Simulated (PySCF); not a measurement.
## Electronic structure of C4H6BrN (SMILES [H]/N=C\C=C(/C)Br) in real space

Input

```
{"job": {"kind": "uv", "xc": "wB97X-D", "basis": "def2-SVPD", "nstates": 8, "ntriplets": 3}, "charge": 0, "multiplicity": 1}
C     -1.619540    -0.666596    -0.185013
C     -0.796356     0.567622    -0.123697
Br    -1.836643     2.172798    -0.312716
C      0.522192     0.688317     0.039358
C      1.459330    -0.412805     0.198185
N      2.706076    -0.316882     0.354015
H     -1.009270    -1.558636    -0.078321
H     -2.151652    -0.712092    -1.136085
H     -2.369299    -0.653339     0.607051
H      0.966235     1.676532     0.061335
H      1.063689    -1.423052     0.183897
H      3.066437     0.637446     0.365963
```

Launched as:

```sh
OMP_NUM_THREADS=1 python probes_run.py task.json out
```

Geometry: GFN2-xTB.

Theory: PySCF 2.14.0, wB97X-D/def2-SVPD, SCF density, gas phase.

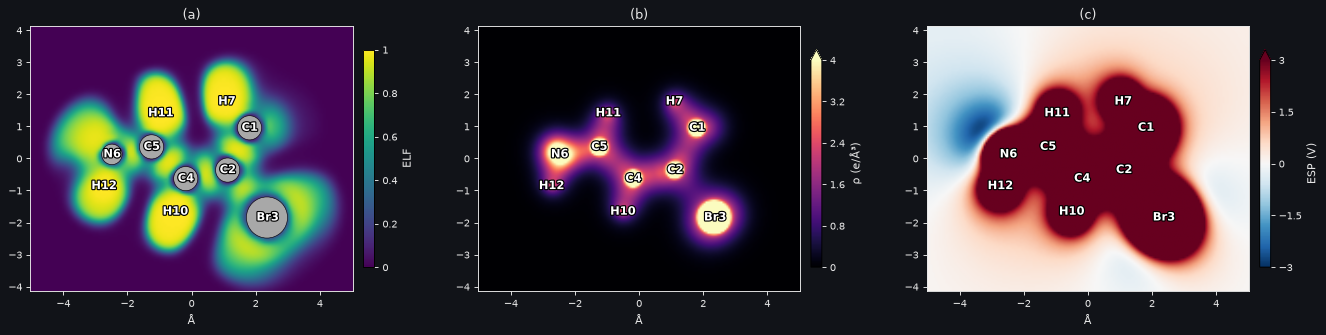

Figure 1. (a) electron localisation function; (b) electron density; (c) molecular electrostatic potential on the plane of atoms C5, C4 and H10. Grey discs cover the atomic cores in the ELF map.

**What does the map show?**

- Atoms in the plane: C, Br, N and H.
- C–N (1.26 Å): the density is about 2.8 e/Å³ at the midpoint; the ELF peaks at about 0.90 between the atoms: a multiple bond.
- C–C (1.33 Å): ρ is about 2.3 e/Å³ halfway; the ELF peaks at about 0.95 between the atoms (a short, multiple covalent bond).
- C–Br (1.92 Å): ρ is about 1.1 e/Å³ halfway; the ELF peaks at about 0.90 between the atoms: localised, covalent bonding.
- N–H (1.02 Å): ρ at the midpoint is about 2.8 e/Å³; the ELF climbs to about 1 towards the hydrogen, as it does in any bond to H: a covalent bond by its length.
- C–C (1.45 Å): ρ at the midpoint is about 1.9 e/Å³; the ELF peaks at about 0.95 between the atoms, as expected for a covalent bond.
- The ELF also peaks beside Br3 and N6, away from the bonds: lone-pair regions.
- In this plane, outside the dense part of the molecule, the potential is most negative (−2.7 V) near N6.

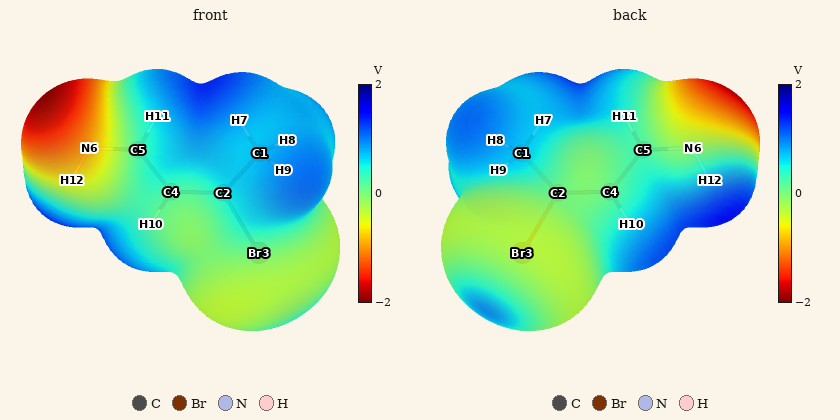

Figure 2. The electrostatic potential painted on the density surface at 0.002 e/bohr³, seen from the front and from behind; the colour scale runs from red (negative) to blue (positive).

**Where is the surface potential most negative and most positive?**

The most negative region (about −1.9 V, or −44 kcal/mol for a unit charge) lies over N6, the most positive (about +1.5 V, or +35 kcal/mol for a unit charge) over H12. Br3 shows a σ-hole: about +0.9 V, or +21 kcal/mol for a unit charge at the tip opposite its bond, against about −0.3 V on its flanks. N6 is a likely acceptor of a hydrogen bond.

**How polar is the molecule by this calculation?**

Its dipole moment is 1.69 D.

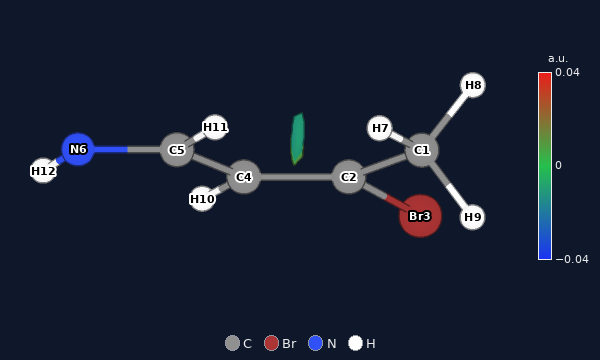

Figure 3. Non-covalent interaction (NCI) plot: the surface where the reduced density gradient is 0.5, for densities under 0.05 a.u., coloured by sign(λ₂)ρ; seen from one side.

**What holds or crowds the atoms apart from the covalent bonds?**

Between H7 and C1 on one side and H11 and C5 on the other: a weak contact, attractive (blue-green) on one side and crowded (olive to red) on the other.

Timing: a run of the TDDFT wB97X-D/def2-SVPD calculation behind this (12 atoms in its input) took 38 s of wall time on one thread of Intel Xeon, with a peak memory of 0.77 GiB. The host was shared with other jobs.
